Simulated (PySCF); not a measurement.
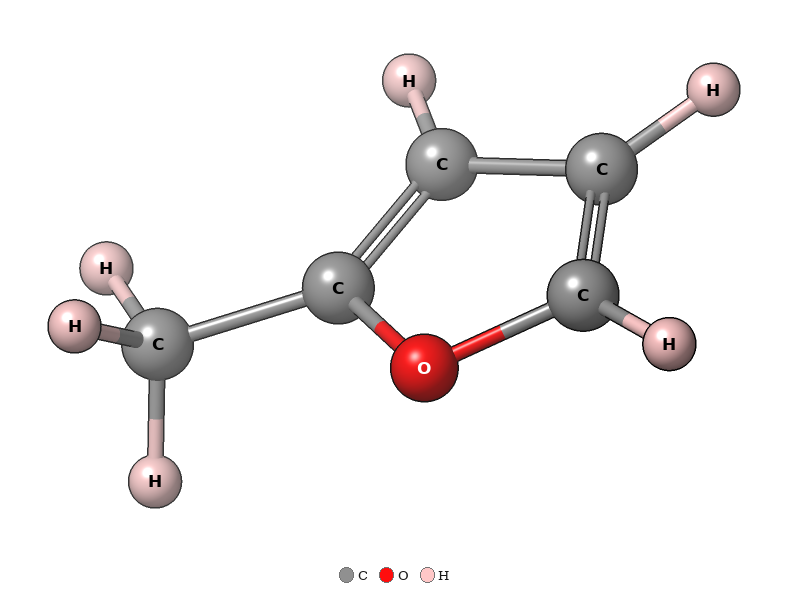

Atoms fade into the background with distance from the viewer. The computed structure is the end point of a GFN2-xTB optimisation. No frequency run is at hand to confirm it as a minimum.

Which symmetry elements does this geometry have?

Answer. It has 1 mirror plane, so the point group is Cs. The group has 2 operations. The geometry is achiral, and symmetry allows a dipole moment.

The PBE0/pcSseg-1 NMR shielding run behind this (12 atoms in its input) took 11 s (wall time) on one thread of Intel Xeon at 2.3 GHz, with a peak memory of 0.67 GiB. The host was shared, so the time is rough.
